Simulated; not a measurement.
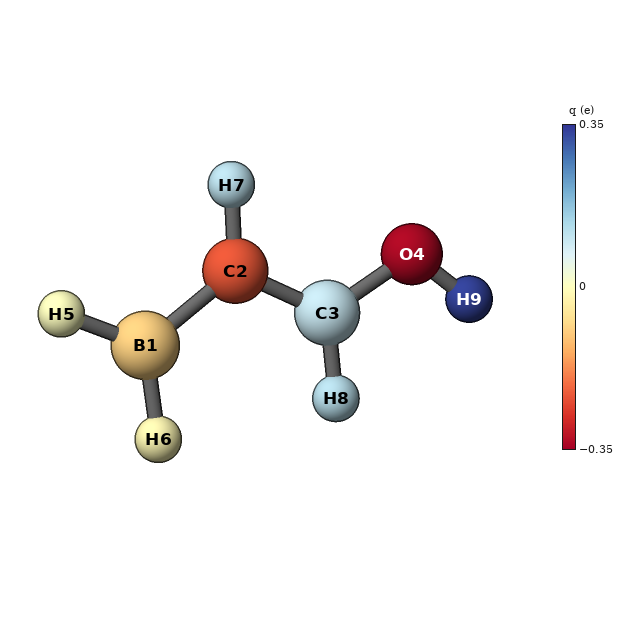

Atoms are coloured by their Mulliken charges. Computed geometry: PBE0-D4/def2-TZVP optimisation. No frequency run is at hand to confirm it as a minimum. Level of theory: RKS PBE0-D4/def2-TZVP.

List the Mulliken charges.

```tsv
atom	value (e)
B1	−0.09
C2	−0.23
C3	0.10
O4	−0.33
H5	0.00
H6	−0.02
H7	0.11
H8	0.12
H9	0.33
```

Mulliken values depend strongly on the basis set and can even reverse the polarity of a bond.

Cost: the PBE0-D4/def2-TZVP run behind this (9 atoms in its input) took 19 s on 2 threads of Arm Neoverse V1. The host was shared, and the program was a development build.
